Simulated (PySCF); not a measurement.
# C$_{8}$H$_{6}$ClO$_{2}$P: what the fields show

Input file:

```
{"job": {"kind": "nmr", "xc": "PBE0", "basis": "pcSseg-1"}, "charge": 0, "multiplicity": 1}
C     -1.405320    -1.646480     0.314025
C     -0.457977    -0.513331     0.098503
C      0.896362    -0.805009     0.021744
C      1.905234     0.121847    -0.185653
C      3.309758    -0.280657    -0.253150
O      4.196086     0.513656    -0.445666
P      1.690246     1.845889    -0.404643
C     -0.051711     1.876748    -0.251073
Cl    -0.659827     3.493022    -0.446738
C     -0.929659     0.814412    -0.023846
C     -2.373762     1.103417     0.112706
O     -3.266666     0.296448     0.139293
H     -0.862315    -2.577844     0.453754
H     -2.073547    -1.748734    -0.539626
H     -2.037914    -1.467039     1.181560
H      1.194310    -1.841118     0.129837
H      3.513427    -1.358453    -0.115677
H     -2.595484     2.179544     0.202995
```

Command:

```sh
OMP_NUM_THREADS=1 python probes_run.py task.json out
```

Geometry: GFN2-xTB.

Method: PBE0/pcSseg-1, SCF density, gas phase, non-relativistic (PySCF).

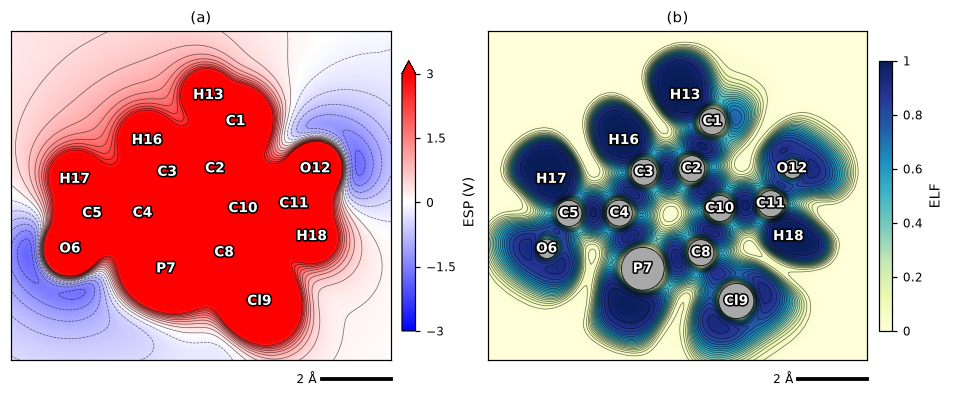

Figure 1. (a) molecular electrostatic potential; (b) ELF on the plane of atoms C8, C10 and C11. Grey discs cover the atomic cores in the ELF map.

Question: Describe what can be read from this map.

Answer: Atoms in the plane: C, O, P, Cl and H. C–O (1.20 Å): the ELF peaks at about 0.85 between the atoms; a short, multiple covalent bond. C–C (1.39 Å): the ELF peaks at about 0.95 between the atoms; localised, covalent bonding. C–Cl (1.74 Å): the ELF peaks at about 0.90 between the atoms; a shared electron pair. C–P (1.75 Å): the ELF peaks at about 0.95 between the atoms; a covalent bond. C–H (1.08 Å): the ELF climbs to about 1 towards the hydrogen, as it does in any bond to H (a covalent bond by its length). The ELF also peaks beside Cl9, P7, O6 and O12, away from the bonds: lone-pair regions. In this plane, outside the dense part of the molecule, the potential is most negative (−1.8 V) near O6.

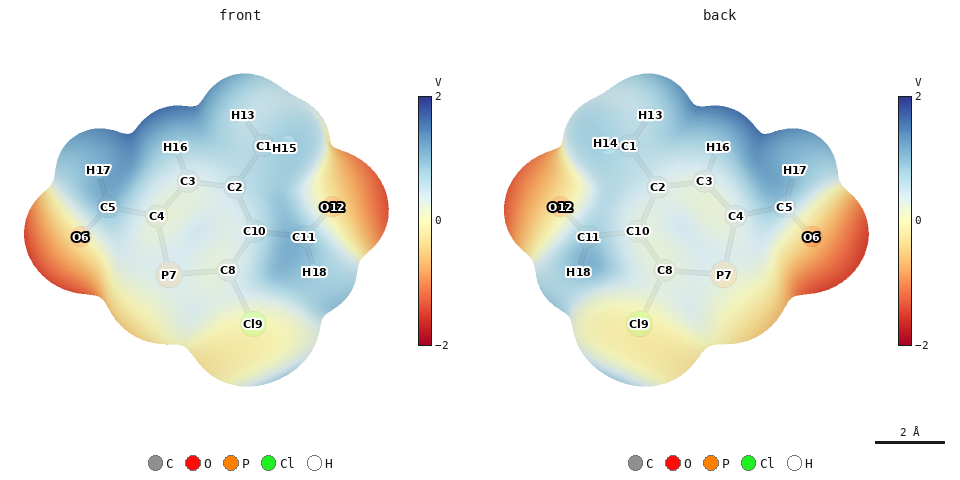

Figure 2. The electrostatic potential painted on the density surface at 0.002 e/bohr³, seen from the front and from behind; the colour scale runs from red (negative) to blue (positive).

Question: Where is the surface potential most negative and most positive?

Answer: The most negative region (about −1.5 V) lies over O6, the most positive (about +1.6 V) over H16 and H17. Cl9 shows a σ-hole: about +0.8 V at the tip opposite its bond, against about +0.1 V on its flanks. O6 is a likely acceptor of a hydrogen bond.

The PBE0/pcSseg-1 NMR shielding run behind this (18 atoms in its input) needed 77 s of wall time on one thread of Arm Neoverse V2, with a peak memory of 1.1 GiB. The host was shared with other jobs, which can slow a run.
